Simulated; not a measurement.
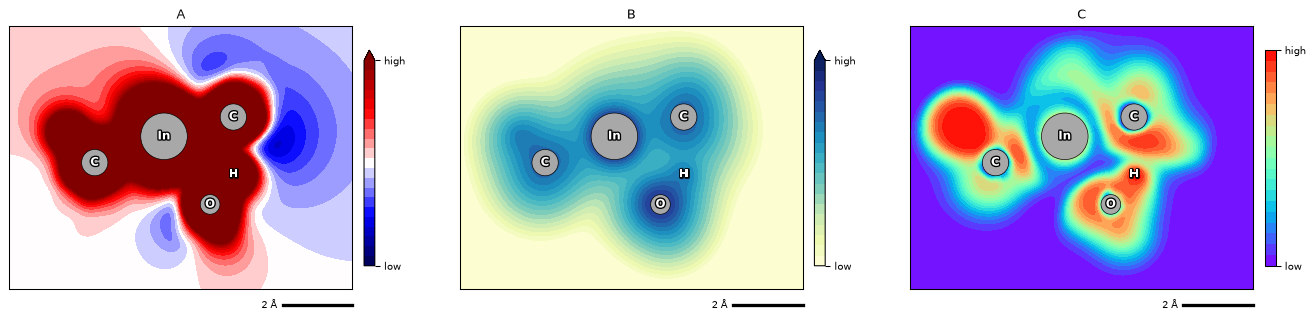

C2H7InO: 3 fields on the plane of atoms O2, In1 and C3, with unlabelled colour scales. Grey discs cover the atomic cores.

A transition-state structure; geometry: PBE0-D4/def2-TZVP; core potentials replace the inner electrons of In.

All numbers below come from RKS PBE0-D4/def2-TZVPP.

Question: The panels show electron density, electron localisation function and electrostatic potential in some order. Assign them.

Answer: Panel A: electrostatic potential (strongly positive close to the atoms, with negative regions outside electron-rich atoms). Panel B: electron density. Panel C: electron localisation function. From the grid: C–In (2.06 Å): ρ at the midpoint is about 0.8 e/Å³; the ELF peaks at about 0.80 in the valence shell of C, 0.7 Å from its nucleus, and is about 0.35 at the midpoint. In–O (2.36 Å): the density is about 0.31 e/Å³ at the midpoint; the ELF is about 0.10 at the midpoint.

Cost: the PBE0-D4/def2-TZVPP run behind this (11 atoms in its input) needed 2.5 s of wall time on 8 threads of Arm Neoverse N1. The command was `dft run in.yaml --threads 8 --pin off --events-out ev --progress --plain --max-ram 19148MiB`. The host was shared, so the time is rough. The program was a development build.
